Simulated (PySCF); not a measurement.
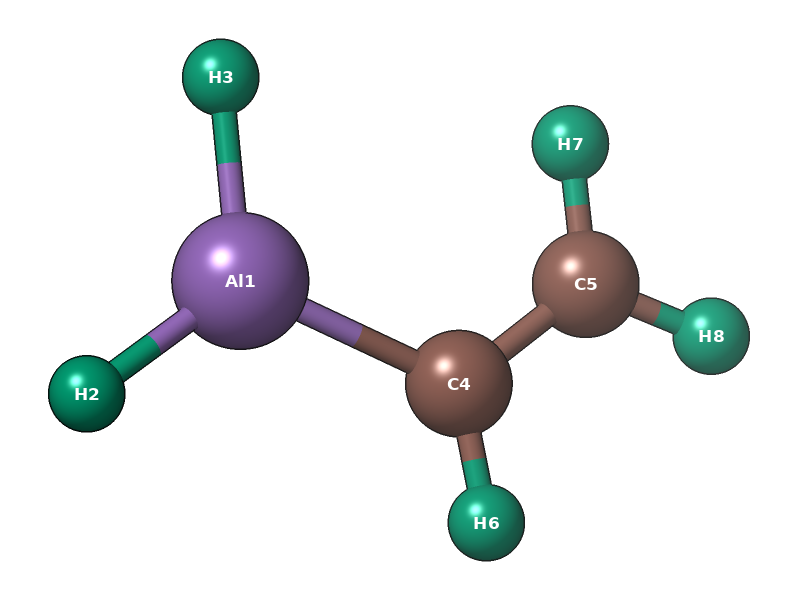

The geometry was computed by an optimisation with PBE0-D3(BJ)/def2-SVP. No frequency run is at hand to confirm it as a minimum. Method: B3LYP/pcJ-1 indirect spin-spin coupling, non-relativistic, gas phase (PySCF 2.14.0). Isotopes: 27Al, 13C, 1H.

Give the spin–spin coupling constants of these pairs, with the number of bonds between them: Al1/H2, Al1/C4, C4/H6, C4/C5, C5/H8, Al1/H6, H3/C4, C4/H8, C4/H7, C5/H6, H7/H8, Al1/H7, H2/H6, H3/H6.

```
   pair  bonds apart  J (Hz)
Al1, H2            1   295.5
Al1, C4            1   113.9
 C4, H6            1   147.0
 C4, C5            1    61.3
 C5, H8            1   163.8
Al1, H6            2    16.7
 H3, C4            2    19.2
 C4, H8            2    −4.1
 C4, H7            2     4.9
 C5, H6            2    −7.1
 H7, H8            2     5.1
Al1, H7            3    14.7
 H2, H6            3    −1.8
 H3, H6            3     6.4
```

The B3LYP/pcJ-1 indirect spin-spin coupling run behind this (8 atoms in its input) took 9.4 s on one thread (processor not recorded).
